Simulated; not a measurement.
# Simulated STM of 1T-HfO2 on Al(111), part 3 of 3

Aim: Tersoff-Hamann images and vacuum spectra of 1T-HfO2 on Al(111).

Plane-wave DFT, PBE-D3(BJ), built-in PAW (the session's first sound run).

So far, work function, upper face (eV): step 2 (relaxation) 3.85.

## 3. Band densities for the images (continued)

Level of this step: plane-wave DFT, PBE-D3(BJ), built-in PAW; Tersoff-Hamann images.

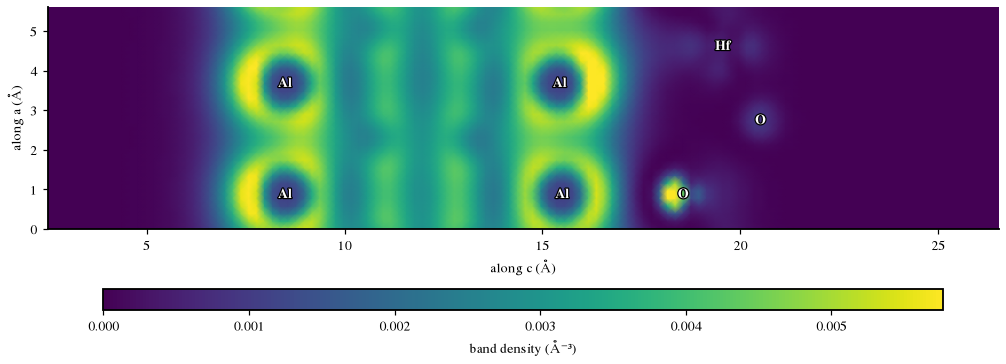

Band density in the ca plane at fractional y = 0.500, with atoms of Al and O and Hf within 0.2 Å of it. The map starts off the cell's origin, so that atoms lie inside it. The far vacuum is left out of the map.

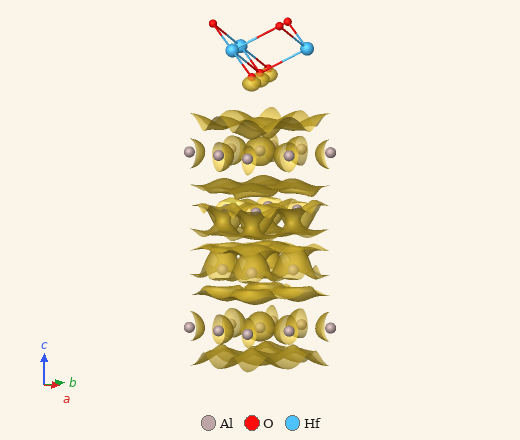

Surface of band density = 0.0031 Å⁻³, which holds about 70 % of the integral of its size.

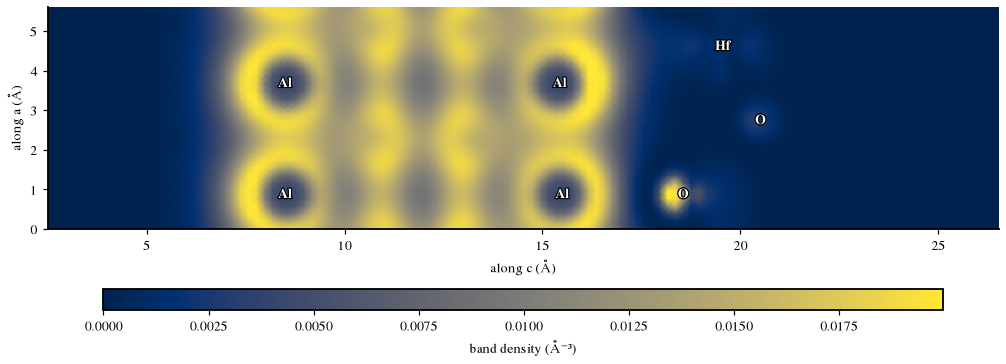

Band density in the ca plane at fractional y = 0.500, with atoms of Al and O and Hf within 0.2 Å of it. The map starts off the cell's origin, so that atoms lie inside it. The far vacuum is left out of the map.

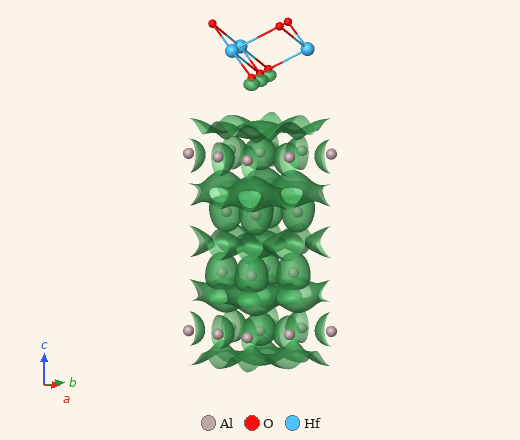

Surface of band density = 0.013 Å⁻³, which holds about 70 % of the integral of its size.

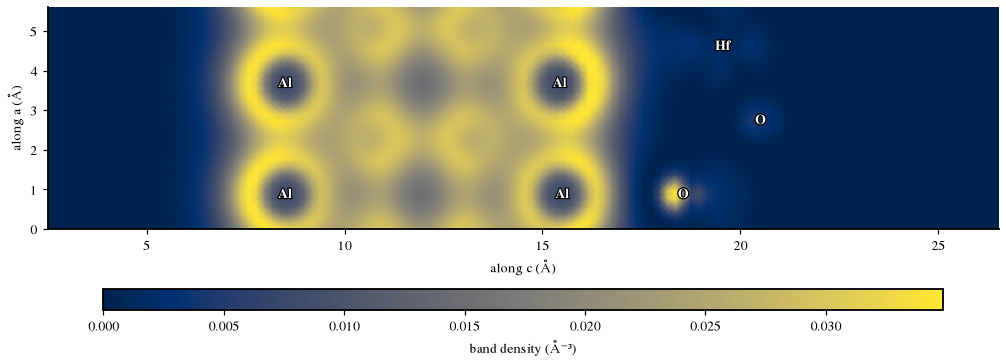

Band density in the ca plane at fractional y = 0.500, with atoms of Al and O and Hf within 0.2 Å of it. The map starts off the cell's origin, so that atoms lie inside it. The far vacuum is left out of the map.

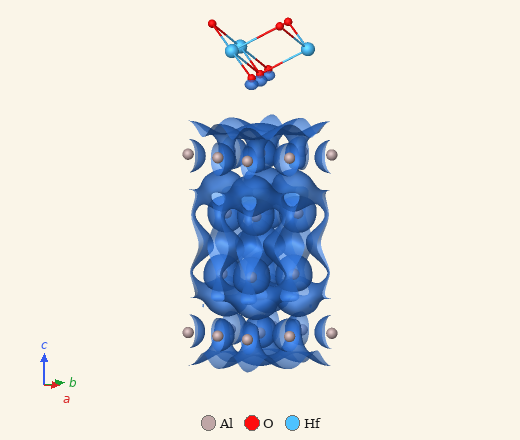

Surface of band density = 0.024 Å⁻³, which holds about 70 % of the integral of its size.

By hand: a state at energy E under a flat barrier decays with κ = 0.512 √(barrier in eV) Å⁻¹. For the window at +0.1 V the mean barrier is 3.83 − (+0.05) = 3.78 eV, so κ = 1.00 Å⁻¹ for states at the zone centre; the fit gives 1.21 Å⁻¹. It is larger, as for states with momentum along the surface, which decay faster.

Over the biases and setpoints the corrugation runs from 0.0069 to 0.47 Å.

## 4. A changed input

A run with a changed input: it repeats the earlier run that gave the images with kpoints.mp_grid.grid from [12, 12, 1] to [3, 3, 1]; its output block differs too.

input.yaml reads:

```yaml
crystal:
  lattice:
    - [5.6118446165, 0.0, 0.0]
    - [-2.8059223083, 4.86, 0.0]
    - [0.0, 0.0, 29.5333966465]
  atoms:
    - { symbol: Al, position: [0.0, 0.0, 0.2878097667] }
    - { symbol: Al, position: [0.0, 0.5, 0.2878097667] }
    - { symbol: Al, position: [0.5, 0.0, 0.2878097667] }
    - { symbol: Al, position: [0.5, 0.5, 0.2878097667] }
    - { symbol: Al, position: [0.3333333333, 0.1666666667, 0.366983477] }
    - { symbol: Al, position: [0.3333333333, 0.6666666667, 0.366983477] }
    - { symbol: Al, position: [0.8333333333, 0.1666666667, 0.366983477] }
    - { symbol: Al, position: [0.8333333333, 0.6666666667, 0.366983477] }
    - { symbol: Al, position: [0.1676893491, 0.3337284295, 0.4443997855] }
    - { symbol: Al, position: [0.1666666667, 0.8333333333, 0.4443801069] }
    - { symbol: Al, position: [0.6662715705, 0.3339609196, 0.4443997855] }
    - { symbol: Al, position: [0.6660390804, 0.8323106509, 0.4443997855] }
    - { symbol: Al, position: [-0.0002676296, -2.03515e-05, 0.5228731796] }
    - { symbol: Al, position: [2.03515e-05, 0.499752722, 0.5228731796] }
    - { symbol: Al, position: [0.500247278, 0.0002676296, 0.5228731796] }
    - { symbol: Al, position: [0.5, 0.5, 0.5249368824] }
    - { symbol: O, position: [0.5, 0.5, 0.628963201] }
    - { symbol: O, position: [0.8333333333, 0.1666666667, 0.6293420716] }
    - { symbol: O, position: [0.1666666667, 0.8333333333, 0.6293422376] }
    - { symbol: Hf, position: [0.4999811993, 0.1665271748, 0.6620696208] }
    - { symbol: Hf, position: [0.8334728252, 0.8334540244, 0.6620696208] }
    - { symbol: Hf, position: [0.1665459756, 0.5000188007, 0.6620696208] }
    - { symbol: O, position: [0.4999854146, 0.8330460019, 0.6950368006] }
    - { symbol: O, position: [0.8330605874, 0.5000145854, 0.6950368006] }
    - { symbol: O, position: [0.1669539981, 0.1669394126, 0.6950368006] }
kpoints:
  mp_grid: { grid: [3, 3, 1] }
hamiltonian:
  xc: pbe
  dispersion: d3bj
scf:
  occupations: { method: fermi_dirac, width: 0.05 }
  convergence: { dr2_threshold: 1.0e-09 }
  n_extra_bands: 46
efield:
  axis: 3
  dipole_correction: true
  ramp_position: 0.97
  ramp_width: 0.06
output:
  band_densities: [{ e_range: [-0.5, 0] }, { e_range: [0, 0.5] }]
  write_potential: true
  write_density: true
  volumetric_format: npy
```

On the command line:

```
$ dft run input.yaml --threads 4 --pin off --max-ram 6144MiB --backend cpu --events-out ev --progress --plain --runs-dir out
```

Numbers of over 12 decimals in the logs are rounded to 6 here.

The program printed:

```text
[...]
Crystal: 25 atoms, lattice volume = 805.481 Å³
Basis set: ecut = 420 eV, 15771 PW (Γ)
Bands: 127, of which v1, the nominal top of the filled ones, is band 81 counted from 1 (80 counted from 0)
Symmetry: 3 space group operations
[...]
k-points: 3 of 9 (time reversal used)
[...]
SCF iter   1: F=—  HF=-59186.242119 eV  |F-HF|=—  |Δ(HF+E_count)|=         —  Δρ=2.79e-3  dr2=6.77e-1  ethr=1.77e-3  p=-0.165 e·Å  D=-3.71e-2 V/Å  ΔV_dip=1.10 eV  dr2_dipole=2.40e-1  V_vac-E_F(+/−)=4.93/3.84 eV  ⟨swp⟩=7.7  Hψ=1848  notcnv=0  defer=54
[...]
SCF iter  16: F=-59186.165830 eV  HF=-59186.165830 eV  |F-HF|=2.91e-10  |Δ(HF+E_count)|=  3.49e-10  Δρ=1.03e-7  dr2=1.70e-10  ethr=1.00e-12  p=0.035 e·Å  D=7.78e-3 V/Å  ΔV_dip=-0.23 eV  dr2_dipole=3.76e-13  V_vac-E_F(+/−)=3.86/4.09 eV  ⟨swp⟩=20.3  Hψ=2201  notcnv=0
SCF 1 converged in 16 iterations: F = -59186.165830 eV  dr2 = 1.70e-10
[...]
SCF converged after 16 iterations
Free energy (F): -59186.165830 eV
[...]
Internal energy: -59186.074247 eV  (E = F + TS)
E sigma→0 (E₀):  -59186.120038 eV
Entropy (-TS):   -0.091584 eV (-3.663 meV/atom)
Fermi energy:    2.791857 eV
Dipole field:    D = 0.007785 V/Å  (p = 0.034655 e·Å, saw-weighted, corrected)
Work function:   Φ+ = 3.8621 eV   Φ− = 4.0921 eV
[...]
--- Band table (eV) ---
  k-point 0: bands = [... 77 lower, 0.7145, 0.7145, 0.7363, 2.1647, 2.6169, 2.6169, 2.7004, 2.7653, ... 42 higher]
  k-point 1: bands = [... 77 lower, 1.7752, 1.7967, 2.4045, 2.7818, 2.9643, 2.9800, 3.4155, 3.4930, ... 42 higher]
  k-point 2: bands = [... 77 lower, 1.1010, 1.9957, 2.0014, 3.2016, 3.6281, 3.6407, 3.6479, 3.9594, ... 42 higher]
--- Band densities, each state counted as filled ---
  window                                       electrons  max residual (eV)  cut levels
  e_range: [-0.5, 0]                            3.777778             3.4e-6           0
  e_range: [0, 0.5]                             3.333333             7.1e-6           0
```

It took 18 s on 4 threads of Arm Neoverse V1, shared host; peak memory 1.6 GiB.

```csv
quantity,this run,earlier run,difference
"work function, upper face (eV)",3.862,3.833,0.029
"work function, lower face (eV)",4.092,4.037,0.055
dipole along the normal (e·Å),0.03466,0.03062,0.0040
decay constant at -0.5 V (Å⁻¹),1.163,1.065,0.098
"corrugation at -0.5 V, setpoint from 3 Å (Å)",0.3814,0.05075,0.33
decay constant at +0.5 V (Å⁻¹),1.363,1.281,0.082
"corrugation at +0.5 V, setpoint from 3 Å (Å)",0.6454,0.4705,0.17
```

What moves beyond 0.01 in its unit (for the dipole 0.5 % and 5e-5 e·Å, for corrugations under 0.1 Å a tenth of their size): corrugation at -0.5 V, setpoint from 3 Å (+0.331 Å), dipole along the normal (+0.00404 e·Å), corrugation at +0.5 V, setpoint from 3 Å (+0.175 Å), decay constant at -0.5 V (+0.0982 Å⁻¹) and decay constant at +0.5 V (+0.0819 Å⁻¹), among others.

The change shows in the results, which are not taken further.

## 5. A changed input

An input spoilt on purpose, to show how the run answers: it repeats the earlier run that gave the images with total_charge to 4, and scf.max_iter set to 100; its output block differs too.

Edit input.yaml of step 4 so:

```diff
@@ -32,3 +32,3 @@
 kpoints:
-  mp_grid: { grid: [3, 3, 1] }
+  mp_grid: { grid: [12, 12, 1] }
 hamiltonian:
@@ -40,2 +40,3 @@
   n_extra_bands: 46
+  max_iter: 100
 efield:
@@ -50 +51,2 @@
   volumetric_format: npy
+total_charge: 4
```

The program printed:

```text
Error: efield: with total_charge ≠ 0 without external_charges — the saw-weighted dipole of a charged cell depends on the ramp position (the isolated-slab reference a dipole correction restores does not exist for a charged slab), so the field energy is ill-defined under the jellium convention; neutralise the cell or drop the efield: block, which crystal.periodic lets a charged slab do
```

The job ended after 0.03 s (4 threads; peak memory 0.032 GiB).

The program refused the input before any cycle.

The program's message: “Error: efield: with total_charge ≠ 0 without external_charges — the saw-weighted dipole of a charged cell depends on the ramp position (the isolated-slab reference a dipole correction restores does no …”

The fault put into the input: a net charge in a cell with a dipole correction and no gate.

## 6. Results

```json
{
 "work function": "3.83 eV",
 "filled states, sample bias -0.1 V, setpoint the mean density at 3 Å": "corrugation 0.13 Å, highest over Hf",
 "filled states, sample bias -0.1 V, setpoint the mean density at 5 Å": "corrugation 0.026 Å, highest over O",
 "filled states, sample bias -0.5 V, setpoint the mean density at 3 Å": "corrugation 0.051 Å, highest over O",
 "filled states, sample bias -0.5 V, setpoint the mean density at 5 Å": "corrugation 0.0083 Å, too flat to name a site",
 "filled states, sample bias -1 V, setpoint the mean density at 3 Å": "corrugation 0.049 Å, highest over O",
 "filled states, sample bias -1 V, setpoint the mean density at 5 Å": "corrugation 0.0069 Å, too flat to name a site",
 "empty states, sample bias +0.1 V, setpoint the mean density at 3 Å": "corrugation 0.43 Å, highest over Hf",
 "empty states, sample bias +0.1 V, setpoint the mean density at 5 Å": "corrugation 0.12 Å, highest over Hf",
 "empty states, sample bias +0.5 V, setpoint the mean density at 3 Å": "corrugation 0.47 Å, highest over Hf",
 "empty states, sample bias +0.5 V, setpoint the mean density at 5 Å": "corrugation 0.19 Å, highest over Hf",
 "empty states, sample bias +1 V, setpoint the mean density at 3 Å": "corrugation 0.41 Å, highest over Hf",
 "empty states, sample bias +1 V, setpoint the mean density at 5 Å": "corrugation 0.19 Å, highest over Hf"
}
```

The bright spots lie over Hf or, by bias and height, over O in the filled states and over Hf in the empty states, with corrugations from 0.0069 to 0.47 Å. Between 3 and 5 Å the density falls as exp(−2κz) with κ from 1.06 to 1.28 Å⁻¹, so the current drops by a factor of 8.4 to 13 per ångström. Windows of 0.1 eV or less hold few states of the mesh, so their images are sensitive to sampling. The Tersoff-Hamann model takes an s-wave tip and leaves out forces between tip and sample. The metal is strained in the plane to fit the layer, and one registry was run. Spin-orbit coupling is left out, which matters for the bands of elements this heavy.

[Logs are printed without paths, hosts, clocks, repeated set-up lines and the standing remarks that a program may print on its own settings, such as how far it seeks lower states.]

[Hosts, paths, dates, database ids (printed as entryN), source tags and the programs' standing remarks are cut or masked in the printed files.]
